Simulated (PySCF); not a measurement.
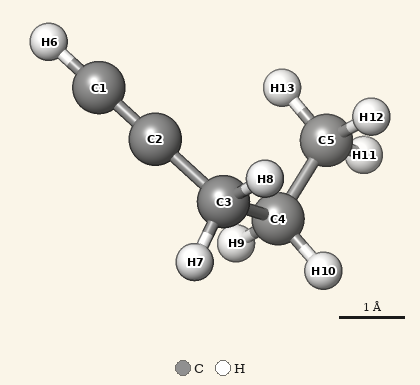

**Figure 1.** The structure as given in the input (ball-and-stick view, seen at a tilt; atoms are numbered from 1 in the order of the input).

## What a change does: NMR shielding calculation on C$_{5}$H$_{8}$

System: C$_{5}$H$_{8}$.
Method of run 1: GIAO WP04/pcSseg-1 NMR shielding, non-relativistic, IEF-PCM chloroform (PySCF 2.14.0).

The geometry comes from this level: PBE0-D3(BJ)/def2-SVP. Text and figures count atoms from 1; the logs count them from 0 in places.

**Input file, run 1**
```
{"job": {"xc": "WP04", "basis": "pcSseg-1", "solvent": "chloroform", "kind": "nmr", "pop": true}, "charge": 0, "multiplicity": 1}
C      2.528308    -0.121964     0.615717
C      1.439629     0.403679     0.536810
C      0.124042     1.021701     0.418573
C     -0.778088     0.350859    -0.624055
C     -1.112693    -1.094002    -0.294585
H      3.495157    -0.583116     0.689401
H      0.255423     2.087825     0.167870
H     -0.369979     0.999117     1.406171
H     -0.284285     0.408283    -1.607990
H     -1.703439     0.944355    -0.705991
H     -1.745618    -1.544798    -1.073463
H     -1.654202    -1.170125     0.661999
H     -0.198642    -1.701327    -0.208186
```

The first line tells a small driver script what to run in PySCF; the rest is the geometry in Å.

Launched with:
```bash
OMP_NUM_THREADS=1 python <driver script> task.json out
```

Hardware: 1 CPU thread, shared host.

**Output (run 1)**
```
coarse grid: 10392 points
cycle   1  E = -200.2043732250  dE =  2.782e-01  |g| = 6.022e-01  |ddm| = 3.297e+00
cycle   2  E = -200.1831772588  dE =  2.120e-02  |g| = 6.625e-01  |ddm| = 1.157e+00
cycle   3  E = -200.3017415702  dE = -1.186e-01  |g| = 7.510e-02  |ddm| = 6.172e-01
cycle   4  E = -200.3025311552  dE = -7.896e-04  |g| = 4.896e-02  |ddm| = 8.306e-02
cycle   5  E = -200.3030579581  dE = -5.268e-04  |g| = 1.722e-02  |ddm| = 3.914e-02
cycle   6  E = -200.3031305072  dE = -7.255e-05  |g| = 2.957e-03  |ddm| = 1.327e-02
cycle   7  E = -200.3031327295  dE = -2.222e-06  |g| = 4.213e-04  |ddm| = 2.901e-03
final grid: 99016 points
cycle   8  E = -200.3524738149  dE = -4.415e-05  |g| = 6.826e-03  |ddm| = 3.890e-02
cycle   9  E = -200.3524676403  dE =  6.175e-06  |g| = 8.406e-03  |ddm| = 1.213e-02
cycle  10  E = -200.3524854871  dE = -1.785e-05  |g| = 1.633e-03  |ddm| = 6.848e-03
cycle  11  E = -200.3524861064  dE = -6.193e-07  |g| = 4.482e-04  |ddm| = 1.283e-03
cycle  12  E = -200.3524861525  dE = -4.603e-08  |g| = 1.262e-04  |ddm| = 3.697e-04
cycle  13  E = -200.3524861566  dE = -4.083e-09  |g| = 1.907e-05  |ddm| = 1.182e-04
cycle  14  E = -200.3524861566  dE = -7.577e-11  |g| = 5.905e-06  |ddm| = 1.853e-05
converged SCF energy = -200.3524861566

GIAO shielding tensors (ppm)
atom      isotropic    diamagn.    paramagn.     s11        s22        s33       span
  0 C      104.748     257.207    -152.459     26.739     31.601    255.906    229.167
  1 C       91.089     262.477    -171.388    -13.356     -7.148    293.771    307.127
  2 C      149.294     251.289    -101.995    135.949    150.179    161.755     25.807
  3 C      145.714     248.422    -102.708    138.658    142.985    155.498     16.840
  4 C      156.736     248.349     -91.613    145.101    154.071    171.035     25.934
  5 H       29.655      33.839      -4.184     24.547     24.773     39.643     15.096
  6 H       29.179      27.540       1.639     24.033     28.303     35.200     11.167
  7 H       29.503      29.520      -0.017     25.283     28.422     34.805      9.521
  8 H       30.188      31.142      -0.954     26.243     29.030     35.293      9.050
  9 H       30.204      29.956       0.247     25.640     28.827     36.144     10.503
 10 H       30.494      28.610       1.884     26.526     27.876     37.081     10.556
 11 H       30.782      30.320       0.462     27.318     28.566     36.461      9.142
 12 H       30.158      31.503      -1.344     25.832     30.215     34.429      8.597
```

For run 2 the input was changed thus:
```diff
-"xc": "WP04"
+"xc": "BP86"
-"solvent": "chloroform"
-"pop": true
+"pop": false
```

What does this change do to the results?

The total energies belong to different models, so their difference says nothing on which is more stable or more accurate. The HOMO goes from −8.77 to −6.49 eV. The LUMO goes from −0.91 to 0.00 eV. The dipole moment goes from 0.96 to 0.79 D. Of all shieldings, the largest change is that of C5, by +8.2 ppm. The functional changes from WP04 to BP86. The number of SCF iterations is the same.

**Output (run 2)**
```
coarse grid: 10392 points
cycle   1  E = -195.1233047828  dE =  2.604e-01  |g| = 5.528e-01  |ddm| = 3.257e+00
cycle   2  E = -195.0505177400  dE =  7.279e-02  |g| = 7.573e-01  |ddm| = 1.307e+00
cycle   3  E = -195.2065666106  dE = -1.560e-01  |g| = 9.454e-02  |ddm| = 7.905e-01
cycle   4  E = -195.2075230584  dE = -9.564e-04  |g| = 6.920e-02  |ddm| = 1.163e-01
cycle   5  E = -195.2086624340  dE = -1.139e-03  |g| = 2.021e-02  |ddm| = 5.698e-02
cycle   6  E = -195.2087637255  dE = -1.013e-04  |g| = 4.320e-03  |ddm| = 1.986e-02
cycle   7  E = -195.2087686042  dE = -4.879e-06  |g| = 7.557e-04  |ddm| = 5.140e-03
final grid: 99016 points
cycle   8  E = -195.2528677848  dE = -3.854e-05  |g| = 4.088e-03  |ddm| = 4.289e-02
cycle   9  E = -195.2528626689  dE =  5.116e-06  |g| = 6.023e-03  |ddm| = 8.913e-03
cycle  10  E = -195.2528720674  dE = -9.398e-06  |g| = 6.015e-04  |ddm| = 5.088e-03
cycle  11  E = -195.2528720879  dE = -2.052e-08  |g| = 5.378e-04  |ddm| = 8.281e-04
cycle  12  E = -195.2528721575  dE = -6.957e-08  |g| = 1.280e-04  |ddm| = 4.222e-04
cycle  13  E = -195.2528721618  dE = -4.284e-09  |g| = 2.029e-05  |ddm| = 1.239e-04
cycle  14  E = -195.2528721619  dE = -9.345e-11  |g| = 5.934e-06  |ddm| = 1.980e-05
converged SCF energy = -195.2528721619

GIAO shielding tensors (ppm)
atom      isotropic    diamagn.    paramagn.     s11        s22        s33       span
  0 C      108.182     258.038    -149.856     32.626     38.701    253.220    220.594
  1 C       94.293     261.720    -167.427     -8.239     -0.253    291.372    299.611
  2 C      156.084     249.084     -93.000    143.200    156.374    168.679     25.479
  3 C      153.668     247.118     -93.451    147.207    150.574    163.221     16.014
  4 C      164.933     247.327     -82.394    151.527    163.048    180.224     28.696
  5 H       29.606      33.360      -3.754     24.513     24.777     39.527     15.015
  6 H       28.773      27.268       1.506     23.405     28.034     34.880     11.475
  7 H       29.217      28.840       0.376     24.788     28.285     34.576      9.788
  8 H       29.841      30.436      -0.594     25.663     28.695     35.167      9.504
  9 H       29.914      29.749       0.165     25.111     28.653     35.980     10.870
 10 H       30.202      28.504       1.699     26.007     27.593     37.007     11.000
 11 H       30.614      29.743       0.871     27.069     28.236     36.535      9.466
 12 H       29.648      30.395      -0.747     25.143     29.680     34.122      8.979
```

**The two runs side by side**

```csv
quantity,run 1,run 2
outcome,converged,converged
total energy (hartree),−200.352486,−195.252872
HOMO (eV),−8.77,−6.49
LUMO (eV),−0.91,0.00
dipole moment (D),0.96,0.79
shielding of C1 (ppm),104.7,108.2
shielding of C2 (ppm),91.1,94.3
shielding of C3 (ppm),149.3,156.1
shielding of C4 (ppm),145.7,153.7
shielding of C5 (ppm),156.7,164.9
shielding of H7 (ppm),29.2,28.8
shielding of H13 (ppm),30.2,29.6
SCF iterations,14,14
basis functions,125,125
wall time (shared host),9 s,12 s
```

Hardware used for the timed runs behind this: one thread of Arm Neoverse V1. The machines were shared with other jobs.
